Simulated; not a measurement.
# How bonds meet in amorphous TaO₂.₂₁

Amorphous TaO₂.₂₁ at 8.09 g/cm³. 77 atoms were held at 3200 K for 0.7 ps with the machine-learned potential MACE-MP-0b2 and cooled to 300 K within 2.7 ps, which gives the atoms little time to settle. After that cell and atoms were relaxed with PBE.

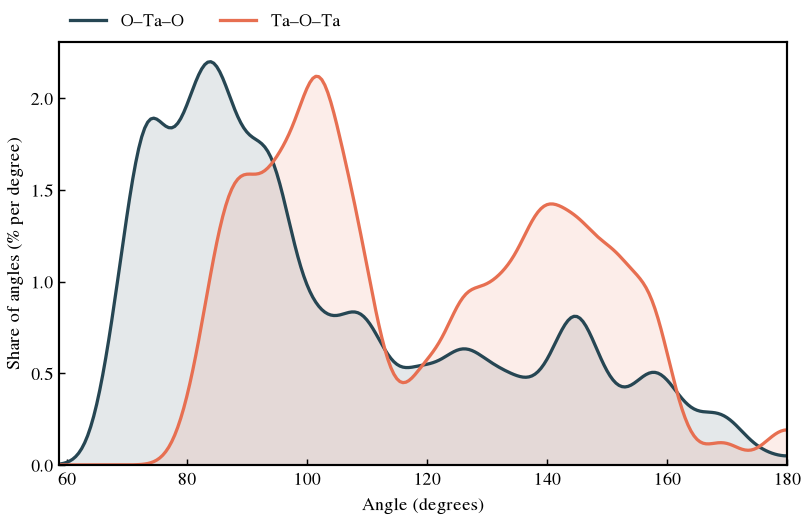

The O–Ta–O angles average 103.4° with a standard deviation of 28.3°; 13 of the 24 Ta atoms have six neighbours, 8 five, 2 seven and 1 four, counted to 2.8 Å. The Ta–O–Ta angles average 119.2° with a standard deviation of 24.6°. The curves are smoothed by 3°.

Unless a measurement is named, the values are calculated.

The run (cell relaxation, PBE, Ta24O53, 77 atoms, k-mesh 1×1×1, cutoff 420 eV) took 13 min on 4 threads of Arm Neoverse V2, shared host.
